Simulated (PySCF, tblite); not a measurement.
**C₇H₁₄AsB: geometry, infrared bands and NMR shifts**

What infrared bands and NMR shifts should C₇H₁₄AsB (`C=C[C@@H](C#CC)C[BH2-][AsH3+]`) show?

Computed with tblite 0.8.0 and PySCF 2.14.0, with density-fitted response routines of our own, on a single molecule in the gas phase. Atoms count from 0, in the outputs and in this text.

## (1) Starting geometry

23 atoms, charge 0, multiplicity 1; geometry from: force field or distance geometry start.

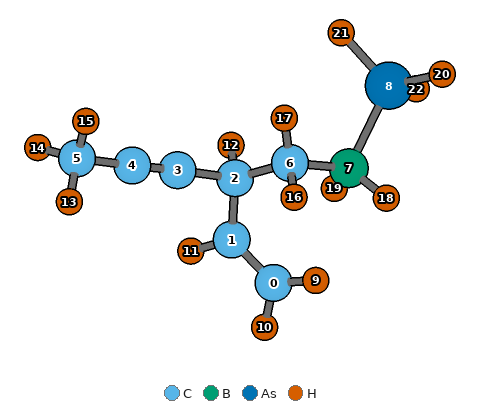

The starting geometry (carbon blue, boron teal, arsenic blue, hydrogen orange), atoms numbered; sticks join atoms by distance.

## (2) Optimising the geometry with GFN2-xTB

The job: settings as JSON, then the geometry in Å.

```
{"job": {"kind": "relax", "xc": "GFN2-xTB", "basis": "xTB"}, "charge": 0, "multiplicity": 1}
C     -1.259700    -2.220500     0.322000
C     -1.441400    -1.048400    -0.257200
C     -0.467500     0.052800    -0.290100
C     -1.175900     1.250900     0.244800
C     -1.745000     2.186500     0.717200
C     -2.422700     3.346600     1.278000
C      0.834400    -0.161400     0.371500
B      1.576000    -1.379000    -0.287600
As     3.228200    -0.844400    -1.371400
H     -0.391400    -2.548800     0.859200
H     -2.089700    -2.955200     0.270700
H     -2.412100    -0.890300    -0.747900
H     -0.293700     0.284400    -1.351300
H     -2.992300     3.006500     2.160400
H     -3.093100     3.793500     0.526000
H     -1.638300     4.062600     1.611700
H      0.645200    -0.408500     1.459200
H      1.415200     0.767000     0.370100
H      1.947900    -2.129100     0.542300
H      0.838500    -1.895300    -1.092600
H      4.494500    -1.024900    -0.511700
H      3.095700     0.595800    -1.943200
H      3.342600    -1.813800    -2.597200
```

Run with:

```console
OMP_NUM_THREADS=1 python probes_run.py task.json out
```

One launch serves the whole session: the jobs run in the order shown.

Output:

```text
step      E/eV     max force
  0    -695.67275    2.786
  1    -695.91977    3.005
  2    -695.93888    5.978
  3    -696.17204    0.981
  4    -696.30002    1.130
  5    -696.43744    1.781
  6    -696.48564    0.837
  7    -696.52313    0.467
  8    -696.54875    0.762
  9    -696.58202    0.833
 10    -696.61620    0.492
 11    -696.64439    0.341
 12    -696.65991    0.274
 13    -696.66789    0.243
 14    -696.67447    0.228
 15    -696.68222    0.204
 16    -696.69048    0.235
 17    -696.69786    0.234
 18    -696.70376    0.172
 19    -696.70904    0.147
 20    -696.71426    0.167
 21    -696.71869    0.171
 22    -696.72188    0.131
 23    -696.72452    0.110
 24    -696.72713    0.133
 25    -696.72973    0.112
 26    -696.73207    0.113
 27    -696.73399    0.112
 28    -696.73569    0.107
 29    -696.73729    0.111
 30    -696.73868    0.081
 31    -696.73989    0.076
 32    -696.74113    0.085
 33    -696.74247    0.089
 34    -696.74378    0.083
 35    -696.74490    0.075
 36    -696.74590    0.079
 37    -696.74699    0.101
 38    -696.74828    0.102
 39    -696.74972    0.097
 40    -696.75122    0.071
 41    -696.75278    0.090
 42    -696.75450    0.098
 43    -696.75630    0.125
 44    -696.75795    0.106
 45    -696.75934    0.078
 46    -696.76057    0.087
 47    -696.76180    0.086
 48    -696.76315    0.086
 49    -696.76469    0.102
 50    -696.76649    0.125
 51    -696.76859    0.119
 52    -696.77085    0.147
 53    -696.77314    0.124
 54    -696.77558    0.112
 55    -696.77840    0.118
 56    -696.78171    0.133
 57    -696.78535    0.160
 58    -696.78871    0.119
 59    -696.79069    0.114
 60    -696.79216    0.178
 61    -696.79418    0.097
 62    -696.79605    0.071
 63    -696.79865    0.101
 64    -696.80105    0.136
 65    -696.80298    0.106
 66    -696.80456    0.082
 67    -696.80676    0.098
 68    -696.80955    0.148
 69    -696.81406    0.180
 70    -696.81961    0.192
 71    -696.82463    0.171
 72    -696.82592    0.208
 73    -696.83115    0.152
 74    -696.83352    0.116
 75    -696.83619    0.105
 76    -696.83765    0.086
 77    -696.83915    0.081
 78    -696.84042    0.075
 79    -696.84181    0.078
 80    -696.84348    0.092
 81    -696.84536    0.103
 82    -696.84692    0.103
 83    -696.84777    0.100
 84    -696.84877    0.084
 85    -696.84984    0.096
 86    -696.85114    0.101
 87    -696.85301    0.094
 88    -696.85490    0.095
 89    -696.85671    0.081
 90    -696.85847    0.084
 91    -696.86020    0.080
 92    -696.86162    0.092
 93    -696.86240    0.102
 94    -696.86370    0.092
 95    -696.86499    0.071
 96    -696.86709    0.091
 97    -696.86868    0.106
 98    -696.87020    0.114
 99    -696.87171    0.098
100    -696.87328    0.080
101    -696.87466    0.074
102    -696.87592    0.076
103    -696.87714    0.081
104    -696.87819    0.076
105    -696.87927    0.131
106    -696.87988    0.252
107    -696.88081    0.110
108    -696.88241    0.102
109    -696.88284    0.086
110    -696.88330    0.039
111    -696.88371    0.057
112    -696.88414    0.079
113    -696.88458    0.068
114    -696.88496    0.040
115    -696.88526    0.037
116    -696.88551    0.049
117    -696.88589    0.056
118    -696.88633    0.041
119    -696.88679    0.041
120    -696.88722    0.043
121    -696.88773    0.055
122    -696.88847    0.068
123    -696.88950    0.079
124    -696.89055    0.081
125    -696.89135    0.071
126    -696.89192    0.059
127    -696.89237    0.052
128    -696.89293    0.069
129    -696.89357    0.051
130    -696.89401    0.034
131    -696.89419    0.034
132    -696.89437    0.030
133    -696.89464    0.034
134    -696.89497    0.035
135    -696.89527    0.034
136    -696.89549    0.034
137    -696.89567    0.036
138    -696.89588    0.031
139    -696.89611    0.028
140    -696.89627    0.023
141    -696.89637    0.018
142    -696.89646    0.021
143    -696.89659    0.025
144    -696.89674    0.022
145    -696.89686    0.019
146    -696.89695    0.021
147    -696.89705    0.031
148    -696.89720    0.040
149    -696.89745    0.044
150    -696.89775    0.039
151    -696.89803    0.034
152    -696.89823    0.029
153    -696.89839    0.027
154    -696.89852    0.027
155    -696.89862    0.018
156    -696.89869    0.021
157    -696.89874    0.013
158    -696.89879    0.014
159    -696.89885    0.014
160    -696.89890    0.014
161    -696.89894    0.014
162    -696.89898    0.015
163    -696.89903    0.017
164    -696.89909    0.016
165    -696.89915    0.014
166    -696.89921    0.015
167    -696.89927    0.017
168    -696.89934    0.016
169    -696.89945    0.019
170    -696.89960    0.026
171    -696.89979    0.031
172    -696.90000    0.043
173    -696.90026    0.047
174    -696.90055    0.040
175    -696.90091    0.041
176    -696.90121    0.036
177    -696.90157    0.043
178    -696.90187    0.038
179    -696.90209    0.029
180    -696.90221    0.025
181    -696.90231    0.022
182    -696.90249    0.027
183    -696.90271    0.031
184    -696.90295    0.046
185    -696.90316    0.044
186    -696.90336    0.034
187    -696.90358    0.047
188    -696.90380    0.054
189    -696.90398    0.049
190    -696.90408    0.022
191    -696.90416    0.019
192    -696.90424    0.029
193    -696.90433    0.029
194    -696.90442    0.037
195    -696.90454    0.031
196    -696.90474    0.038
197    -696.90509    0.052
198    -696.90568    0.080
199    -696.90657    0.145
200    -696.90721    0.125
201    -696.90751    0.143
202    -696.90913    0.151
203    -696.91047    0.066
204    -696.91200    0.083
205    -696.91372    0.082
206    -696.91518    0.090
207    -696.91670    0.129
208    -696.91748    0.161
209    -696.91841    0.154
210    -696.92013    0.344
211    -696.92136    0.161
212    -696.92332    0.157
213    -696.92474    0.129
214    -696.92674    0.092
215    -696.92838    0.216
216    -696.93137    0.117
217    -696.93264    0.165
218    -696.93401    0.110
219    -696.93560    0.151
220    -696.93647    0.065
221    -696.93732    0.093
222    -696.93811    0.060
223    -696.93881    0.054
224    -696.93903    0.046
225    -696.93927    0.039
226    -696.93947    0.026
227    -696.93965    0.031
228    -696.93981    0.028
229    -696.93995    0.024
230    -696.94006    0.026
231    -696.94017    0.023
232    -696.94027    0.022
233    -696.94037    0.028
234    -696.94047    0.027
235    -696.94061    0.028
236    -696.94077    0.035
237    -696.94097    0.040
238    -696.94121    0.046
239    -696.94152    0.057
240    -696.94192    0.057
241    -696.94235    0.047
242    -696.94277    0.049
243    -696.94311    0.050
244    -696.94335    0.035
245    -696.94349    0.026
246    -696.94359    0.028
247    -696.94371    0.035
248    -696.94382    0.031
249    -696.94395    0.029
250    -696.94411    0.026
251    -696.94426    0.030
252    -696.94445    0.034
253    -696.94466    0.035
254    -696.94485    0.028
255    -696.94498    0.027
256    -696.94508    0.025
257    -696.94516    0.018
258    -696.94520    0.012
259    -696.94523    0.015
260    -696.94526    0.015
261    -696.94530    0.015
262    -696.94533    0.011
263    -696.94535    0.010
```

Step by step: (not every step is listed)

```tsv
step	energy from step 0 (eV)	largest force (eV/Å)
0	0.0000	2.7864
1	-0.2470	3.0053
2	-0.2661	5.9784
3	-0.4993	0.9806
4	-0.6273	1.1300
5	-0.7647	1.7815
6	-0.8129	0.8369
7	-0.8504	0.4665
8	-0.8760	0.7622
33	-1.0697	0.0888
58	-1.1160	0.1193
83	-1.1750	0.0997
108	-1.2097	0.1016
133	-1.2219	0.0336
158	-1.2260	0.0142
183	-1.2300	0.0311
208	-1.2447	0.1608
233	-1.2676	0.0278
258	-1.2725	0.0123
259	-1.2725	0.0148
260	-1.2725	0.0149
261	-1.2726	0.0147
262	-1.2726	0.0112
263	-1.2726	0.0096
```

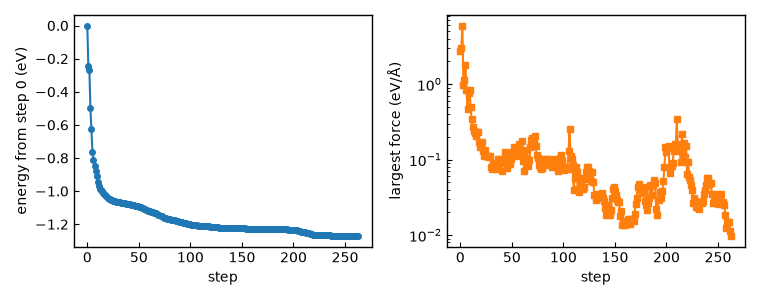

Energy and force, step by step.

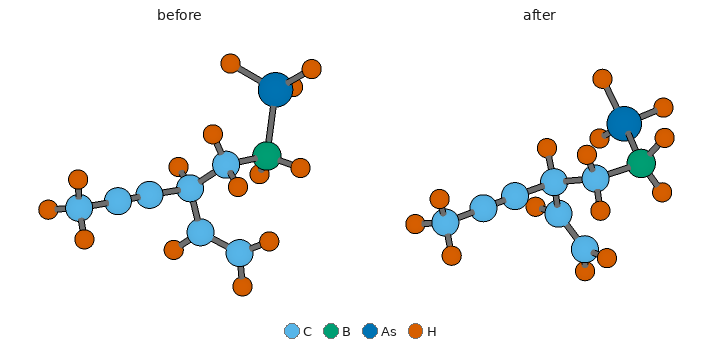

The geometry before (left) and after (right).

Distances of close pairs at the start and the end, largest changes first:

```tsv
bond	before (Å)	after (Å)	change (Å)
As8–H22	1.567	1.482	-0.085
B7–As8	2.047	2.131	+0.084
As8–H21	1.555	1.487	-0.069
C2–C6	1.476	1.539	+0.063
C6–B7	1.571	1.626	+0.055
As8–H20	1.541	1.491	-0.050
C6–H16	1.131	1.091	-0.040
C1–C2	1.470	1.507	+0.037
```

The final coordinates are the input of the step that follows.

## (3) Vibrational analysis with GFN2-xTB

The job: settings as JSON, then the geometry in Å.

```
{"job": {"kind": "ir", "xc": "GFN2-xTB", "basis": "xTB"}, "charge": 0, "multiplicity": 1}
C     -1.316491    -1.867546    -0.288992
C     -0.907896    -0.729312    -0.820604
C     -0.031652     0.294227    -0.144827
C     -0.900819     1.321970     0.410428
C     -1.621205     2.150122     0.892813
C     -2.479628     3.157974     1.478711
C      0.916295    -0.256272     0.935689
B      1.928299    -1.419185     0.419286
As     2.301606    -1.156012    -1.661954
H     -1.017458    -2.178954     0.696126
H     -1.983792    -2.527691    -0.819084
H     -1.269555    -0.431666    -1.801609
H      0.596066     0.774577    -0.929150
H     -3.095324     2.713580     2.260415
H     -3.132165     3.584784     0.717000
H     -1.876735     3.954747     1.914416
H      0.313361    -0.619825     1.769463
H      1.470368     0.602419     1.325771
H      3.039867    -1.362261     0.854234
H      1.501881    -2.533845     0.399555
H      3.008398    -0.011263    -2.305049
H      1.324165    -1.278133    -2.775407
H      3.227661    -2.155449    -2.244214
```

Output:

```text
mode    cm-1     km/mol
  1     -29.1      0.03
  2      41.2      2.03
  3      50.7      0.59
  4      74.5      2.17
  5     113.9      1.72
  6     147.2      0.72
  7     153.8      1.79
  8     185.5      2.40
  9     200.9      2.45
 10     216.6      3.16
 11     260.0      1.79
 12     275.5      0.70
 13     280.1      4.44
 14     291.9      1.24
 15     362.0      3.45
 16     409.4      4.56
 17     448.5      9.88
 18     546.3      5.86
 19     624.8      0.68
 20     654.2      4.39
 21     793.4      2.84
 22     846.9     11.84
 23     850.5      3.83
 24     896.7     10.53
 25     903.9    626.64
 26     913.0      8.70
 27     976.5     12.90
 28     997.2     52.93
 29    1005.2     56.08
 30    1010.4     26.14
 31    1012.7     48.21
 32    1025.9      6.08
 33    1027.9      3.89
 34    1039.7     62.51
 35    1118.1      7.84
 36    1155.7      7.40
 37    1190.9     57.71
 38    1195.7     34.37
 39    1228.7     13.12
 40    1290.1      1.81
 41    1296.1      7.50
 42    1307.4      5.14
 43    1390.9      0.47
 44    1405.2      0.51
 45    1459.7      4.22
 46    1460.5      4.56
 47    1510.5      3.24
 48    1704.3      9.20
 49    1980.2    523.60
 50    2011.3    498.74
 51    2054.3    480.83
 52    2392.9    172.08
 53    2406.5     10.37
 54    2415.6    137.04
 55    2687.4    203.67
 56    2956.1     57.79
 57    2993.6      7.10
 58    2995.4     67.00
 59    2998.2     39.88
 60    2999.8     31.33
 61    3008.1     39.31
 62    3096.6     30.16
 63    3138.9     25.68
```

Which atoms move in the most intense modes:

```tsv
cm⁻¹	km/mol	atoms
904	626.6	H21 25 %, H20 24 %, H22 21 %, H19 11 %
1980	523.6	H20 98 %
2011	498.7	H21 98 %
2054	480.8	H22 99 %
2393	172.1	H18 65 %, H19 25 %
2416	137.0	H19 68 %, H18 28 %
2687	203.7	H12 93 %
2995	67.0	H16 53 %, H11 33 %
```

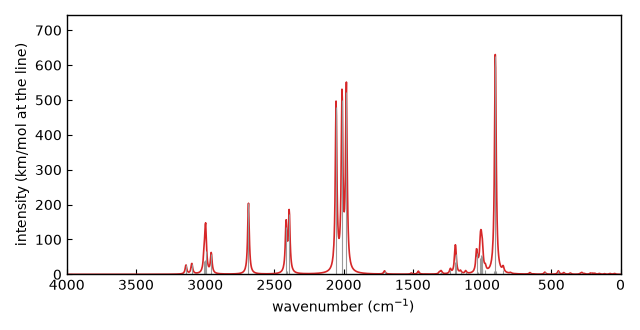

The infrared spectrum from these modes, unscaled. Lines are broadened to a width of 14 cm⁻¹ (Lorentzian).

## (4) Shielding tensors: PBE0/pcSseg-1

Settings changed since step 3:

```diff
@@ -1,2 +1,2 @@
-{"job": {"kind": "ir", "xc": "GFN2-xTB", "basis": "xTB"}, "charge": 0, "multiplicity": 1}
+{"job": {"kind": "nmr", "xc": "PBE0", "basis": "pcSseg-1"}, "charge": 0, "multiplicity": 1}
 C     -1.316491    -1.867546    -0.288992
```

With the program's defaults for keys left out, this is: GIAO PBE0/pcSseg-1 NMR shielding, non-relativistic, gas phase.

Output:

```text
coarse grid: 83384 points
cycle   1  E = -2534.7367123676  dE =  1.885e-01  |g| = 8.953e-01  |ddm| = 4.689e+00
cycle   2  E = -2534.7208105295  dE =  1.590e-02  |g| = 8.246e-01  |ddm| = 1.654e+00
cycle   3  E = -2534.8415185815  dE = -1.207e-01  |g| = 1.244e-01  |ddm| = 9.567e-01
cycle   4  E = -2534.8444123639  dE = -2.894e-03  |g| = 6.058e-02  |ddm| = 1.790e-01
cycle   5  E = -2534.8452709126  dE = -8.585e-04  |g| = 1.680e-02  |ddm| = 6.477e-02
cycle   6  E = -2534.8453286050  dE = -5.769e-05  |g| = 6.635e-03  |ddm| = 1.808e-02
cycle   7  E = -2534.8453380203  dE = -9.415e-06  |g| = 2.450e-03  |ddm| = 7.333e-03
final grid: 177952 points
cycle   8  E = -2534.8453489968  dE =  4.110e-06  |g| = 4.767e-03  |ddm| = 8.301e-03
cycle   9  E = -2534.8453291118  dE =  1.989e-05  |g| = 1.007e-02  |ddm| = 1.207e-02
cycle  10  E = -2534.8453545566  dE = -2.544e-05  |g| = 8.363e-04  |ddm| = 8.411e-03
cycle  11  E = -2534.8453547212  dE = -1.646e-07  |g| = 9.018e-05  |ddm| = 6.862e-04
cycle  12  E = -2534.8453547234  dE = -2.226e-09  |g| = 1.364e-05  |ddm| = 1.291e-04
cycle  13  E = -2534.8453547234  dE = -2.728e-11  |g| = 3.342e-06  |ddm| = 1.376e-05
converged SCF energy = -2534.8453547234

GIAO shielding tensors (ppm)
atom      isotropic    diamagn.    paramagn.     s11        s22        s33       span
  0 C       61.701     255.479    -193.778    -57.325     68.402    174.026    231.352
  1 C       41.345     258.048    -216.703    -82.323     51.921    154.436    236.760
  2 C      143.883     252.199    -108.316    129.918    140.867    160.865     30.946
  3 C       96.653     257.866    -161.213      2.462      6.660    280.836    278.374
  4 C      103.967     270.255    -166.288     28.894     30.896    252.110    223.217
  5 C      182.075     254.549     -72.474    174.637    175.034    196.553     21.915
  6 C      167.805     246.118     -78.313    152.442    166.482    184.491     32.049
  7 B      121.681     184.167     -62.486     91.345    128.097    145.601     54.256
  8 As    1750.622    2876.539   -1125.917   1674.960   1732.873   1844.035    169.076
  9 H       25.957      32.984      -7.027     21.378     25.343     31.150      9.772
 10 H       26.090      29.882      -3.792     22.849     25.669     29.754      6.905
 11 H       25.585      33.506      -7.921     23.927     25.541     27.289      3.362
 12 H       29.323      34.311      -4.988     23.912     30.480     33.577      9.664
 13 H       29.751      29.575       0.175     24.323     28.305     36.625     12.302
 14 H       29.806      28.514       1.292     24.391     28.107     36.920     12.529
 15 H       29.752      28.824       0.928     24.345     28.158     36.753     12.408
 16 H       30.343      31.900      -1.556     27.393     28.365     35.272      7.878
 17 H       30.314      31.332      -1.018     25.255     29.893     35.795     10.540
 18 H       29.017      27.695       1.322     24.088     29.112     33.851      9.763
 19 H       28.956      28.397       0.559     24.555     29.071     33.243      8.689
 20 H       28.230      29.086      -0.857     21.053     22.374     41.262     20.209
 21 H       28.196      29.829      -1.633     20.676     23.971     39.942     19.266
 22 H       28.518      27.423       1.095     21.459     21.612     42.483     21.024
```

Run time: 2.6 min. Hardware: 1 thread of Arm Neoverse V1, shared host; peak memory 1.1 GiB.

The references, computed at this level on geometries of the same kind, shield at (ppm): ¹H TMS 31.72, ¹³C TMS 186.9, ¹¹B BF3·OEt2 100.1, ⁷⁵As AsH3 1989. Their shielding less the atom's gives the shift. The references are single molecules in the gas phase. Shifts against hydride references such as AlH4− lie on their own scale. Atoms listed in one row are averaged.

```tsv
atoms	environment	σ (ppm)	δ (ppm)
C1	alkene CH	41.3	145.6
C0	terminal =CH2 carbon	61.7	125.2
C3	alkyne carbon	96.7	90.3
C4	alkyne carbon	104.0	83.0
C2	allylic sp3 CH	143.9	43.0
C6	sp3 CH2 bonded to B	167.8	19.1
C5	propargylic methyl carbon	182.1	4.9
H11	hydrogen on an alkene CH	25.59	6.13
H9	hydrogen on a terminal =CH2 carbon	25.96	5.76
H10	hydrogen on a terminal =CH2 carbon	26.09	5.63
H20, H21, H22	hydrogen on an arsenic bonded to B	28.31	3.40
H19	hydrogen on a boron bonded to C, As	28.96	2.76
H18	hydrogen on a boron bonded to C, As	29.02	2.70
H12	hydrogen on an allylic sp3 CH	29.32	2.39
H13, H14, H15	hydrogen on a propargylic methyl carbon	29.77	1.95
H17	hydrogen on an sp3 CH2 bonded to B	30.31	1.40
H16	hydrogen on an sp3 CH2 bonded to B	30.34	1.37
B7	boron bonded to C, As, 2 H	121.7	-21.6
As8	arsenic bonded to B, 3 H	1751	238
```

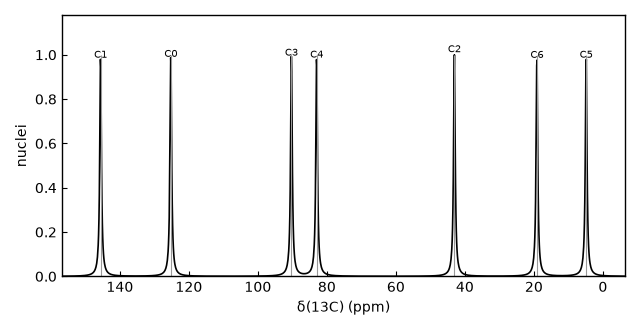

¹³C lines at the computed shifts, without couplings. Lines are broadened to a width of 0.56 ppm (Lorentzian).

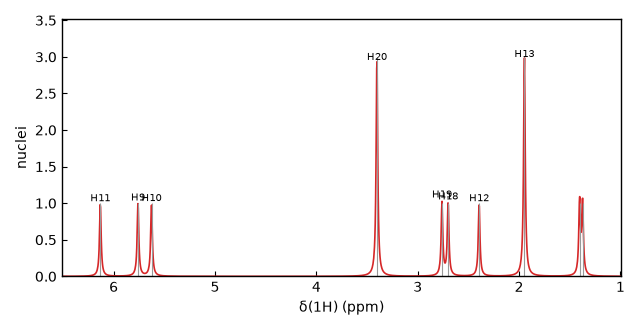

¹H lines at the computed shifts, without couplings. Lines are broadened to a width of 0.02 ppm (Lorentzian).

The run also stored atomic charges by several schemes (e):

```tsv
atoms	Mulliken	IAO	Hirshfeld	ESP fit
C0	-0.11	-0.31	-0.09	-0.40
C1	-0.20	-0.14	-0.04	-0.16
C2	-0.42	-0.11	-0.02	0.73
C3	0.20	-0.07	-0.06	-0.78
C4	-0.37	-0.07	-0.06	0.35
C5	-0.19	-0.43	-0.10	-0.57
C6	-0.29	-0.37	-0.14	-0.36
B7	0.04	-0.38	-0.06	0.00
As8	-0.08	0.53	0.34	0.23
```

ESP fit charges:

C0 -0.40; C1 -0.16; C2 0.73; C3 -0.78; C4 0.35; C5 -0.57; C6 -0.36; B7 0.00; As8 0.23; H9 0.18; H10 0.16; H11 0.10; H12 -0.03; H13 0.18; H14 0.18; H15 0.18; H16 0.12; H17 0.08; H18 -0.10; H19 -0.11; H20 0.01; H21 0.00; H22 0.03

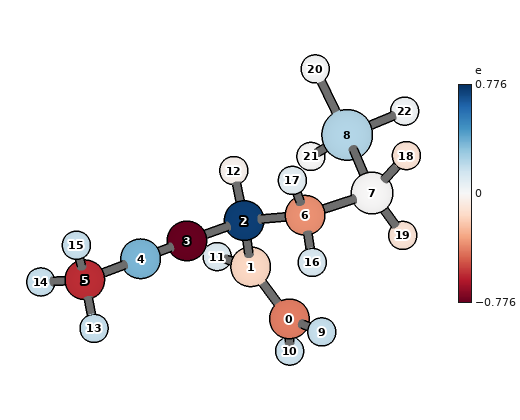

ESP fit charges, as colours on the atoms.

Mayer bond orders: C0–C1 1.99, C1–C2 1.03, C2–C3 1.06, C3–C4 2.53, C4–C5 1.24, C2–C6 1.02, C6–B7 0.94, B7–As8 0.59.

Orbitals, density, ELF and potential are computed afterwards from the orbital file.

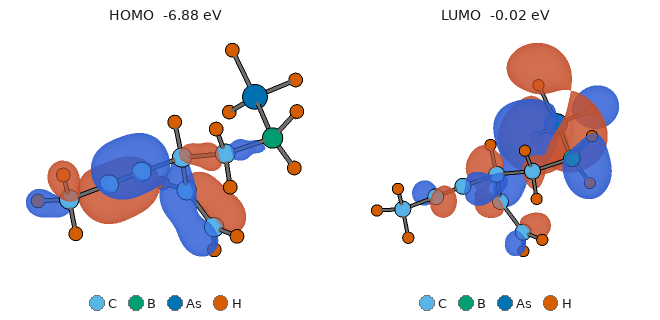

PBE0/pcSseg-1 orbitals near the gap, drawn at the value that encloses 70 % of each; the two colours are the two signs.

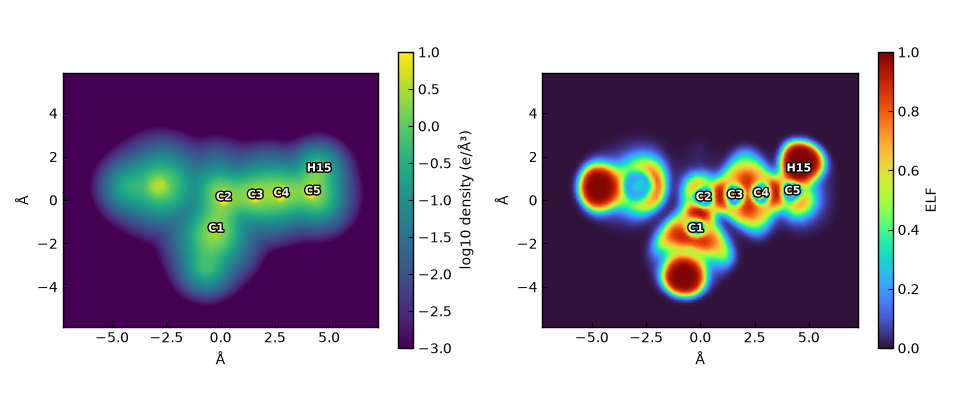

Density (left) and ELF (right) in a plane through or near 6 of the atoms.

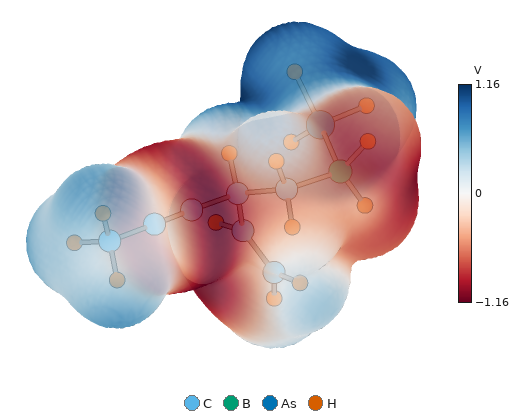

The potential that a unit positive charge feels on the 0.002 e/bohr³ surface, from -1.16 V near C3 to 1.15 V near H20.

## (5) Outcome

| quantity | value |
| --- | --- |
| strongest single infrared mode (GFN2-xTB) | 904 cm⁻¹, 627 km/mol |
| zero-point energy (GFN2-xTB) | 110.8 kcal/mol |
| ¹³C shifts against TMS (PBE0/pcSseg-1) | 145.6, 125.2, 90.3, 83.0, 43.0, 19.1, 4.9 ppm |
| ¹H shifts against TMS (PBE0/pcSseg-1, means over atoms taken as alike) | 6.13, 5.76, 5.63, 3.40, 2.76, 2.70, 2.39, 1.95, 1.40, 1.37 ppm |
| ¹¹B shifts against BF3·OEt2 (PBE0/pcSseg-1) | -21.6 ppm |
| ⁷⁵As shifts against AsH3 (PBE0/pcSseg-1) | 238 ppm |
| surface potential, least and greatest | -1.16 V and 1.15 V |

In words: Over 263 steps the energy fell by 1.273 eV; of the close pairs, As8–H22 changed most, 1.567 to 1.482 Å. The lowest mode is imaginary (29i cm⁻¹), so the xTB geometry is not a minimum. The strongest single mode, at 904 cm⁻¹, is carried by H21, H20, H22, H19. Unscaled tight-binding wavenumbers are off by several per cent, some by more. Its intensities can rank the bands wrongly. C1 (alkene CH) lies farthest downfield among carbon, at 145.6 ppm; an sp2 carbon of a C=C bond. The most deshielded hydrogen is H11 (hydrogen on an alkene CH), at 6.13 ppm: olefinic region. At PBE0/pcSseg-1: The widest tensor belongs to C3: span 278 ppm, with a paramagnetic part of -161 ppm. Spin-orbit coupling is left out, which matters for shieldings and couplings at and beside the heavy atoms.
